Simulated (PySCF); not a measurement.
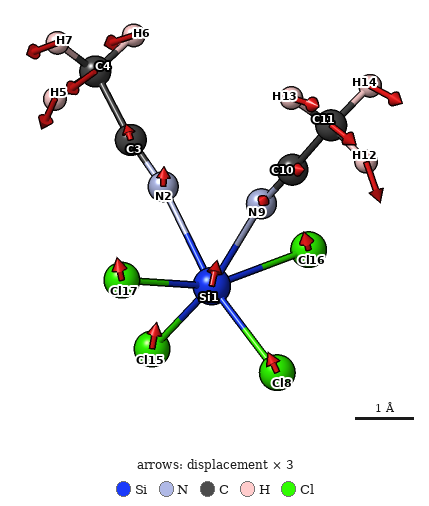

A relaxation of C4H6Cl4N2Si. The starting structure is drawn; red arrows show the displacements, 3 times their true length. The two geometries are superimposed by the best rigid fit.

Style: ball-and-stick. Shown from a free direction.

The start comes from GFN1-xTB. Its atoms were then displaced at random by about 0.03 Å.

The calculation used PBE0-D3(BJ)/def2-SVP geometry optimisation, gas phase (PySCF). 

> What happened in the run?

The largest move after the best rigid fit is that of C4, 0.31 Å. By element the largest moves are C 0.31 Å, H 0.30 Å, Si 0.17 Å, Cl 0.17 Å, N 0.12 Å. Near-neighbour distances that change, for instance: Si1–Cl16 2.277 → 2.155 Å, Si1–Cl17 2.050 → 2.155 Å, C4–H5 1.191 → 1.100 Å, C11–H13 1.013 → 1.099 Å. Bond angles that change, for instance: C3–C4–H5 100.9° → 108.8°, N2–C3–C4 171.0° → 178.5°, H6–C4–H7 115.3° → 109.5°. The energy falls by 15.8 kcal/mol in 12 geometry steps.

The PBE0-D3(BJ)/def2-SVP geometry optimisation behind this (17 atoms in its input) took 2.3 min (wall time) on 2 threads of Intel Xeon 6975P-C, with a peak memory of 1.2 GiB. The host was shared with other jobs, which can slow a run.
